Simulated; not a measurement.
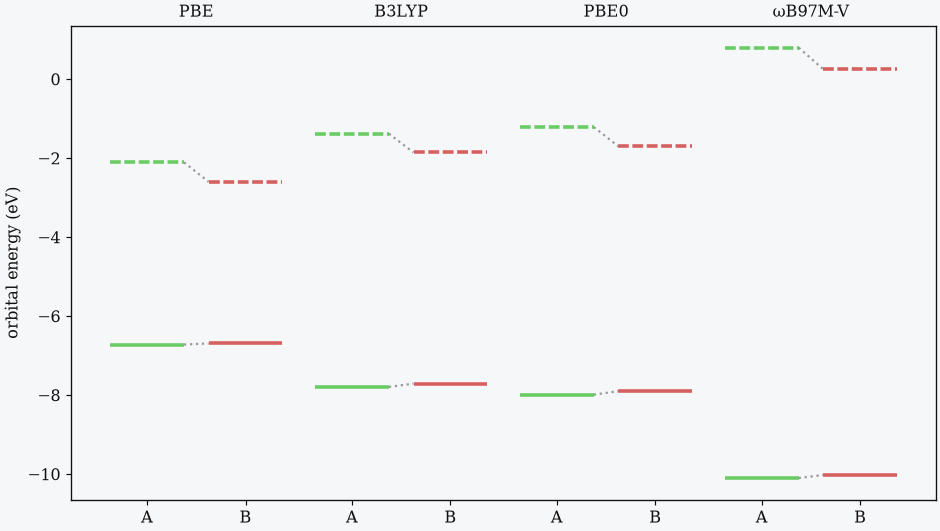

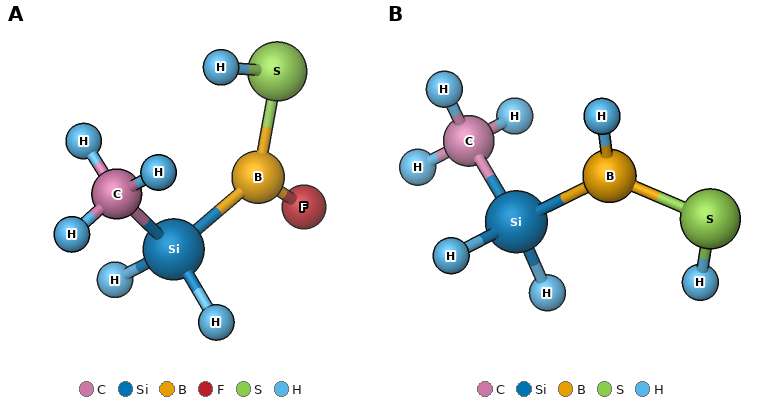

One change: A, CH₆BFSSi (SMILES C[SiH2]B(F)S), becomes B, CH₇BSSi (SMILES C[SiH2]BS). F on B is replaced by H. HOMO (solid) and LUMO (dashed) computed in def2-TZVPP at PBE0-D4/def2-TZVP geometries, both minima by their frequencies, gas phase. Empty levels above zero depend strongly on the basis.

What does the change do to HOMO and LUMO?

Answer. PBE: the HOMO rises by 0.03 eV, the LUMO falls by 0.49 eV, and the separation goes from 4.61 to 4.09 eV. B3LYP: the HOMO rises by 0.08 eV, the LUMO falls by 0.48 eV, and the separation goes from 6.41 to 5.85 eV. PBE0: the HOMO rises by 0.09 eV, the LUMO falls by 0.49 eV, and the separation goes from 6.78 to 6.20 eV. ωB97M-V: the HOMO rises by 0.08 eV, the LUMO falls by 0.55 eV, and the separation goes from 10.90 to 10.28 eV.

Do the functionals agree on the effect?

Answer. They agree on the direction for both levels; the HOMO shift lies between 0.03 and 0.09 eV and the LUMO shift between −0.55 and −0.48 eV, while the separations themselves differ by up to 6.3 eV between functionals.

Note: one conformer of each flexible molecule.
